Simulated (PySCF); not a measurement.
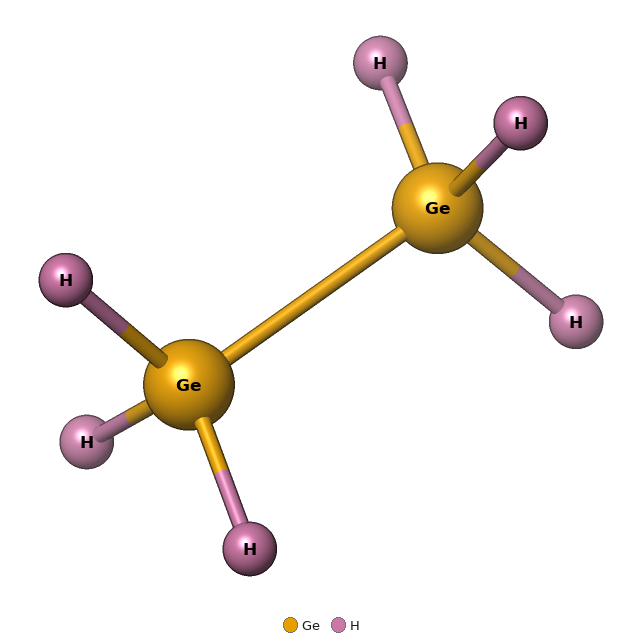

A ball-and-stick model of a molecule. Every bond is drawn as one stick, whatever its order.

Computed geometry: PBE0-D3(BJ)/def2-SVP optimisation. No frequency run is at hand to confirm it as a minimum.

Identify the structure.

The molecule is Ge2H6. Its SMILES string is `[GeH3][GeH3]`. This geometry has D3 symmetry. Coordination: 2 Ge tetrahedral.

Run time: the PBE0-D3(BJ)/def2-SVP geometry optimisation behind this (8 atoms in its input) took 18 s (wall time) on one thread (processor not recorded).
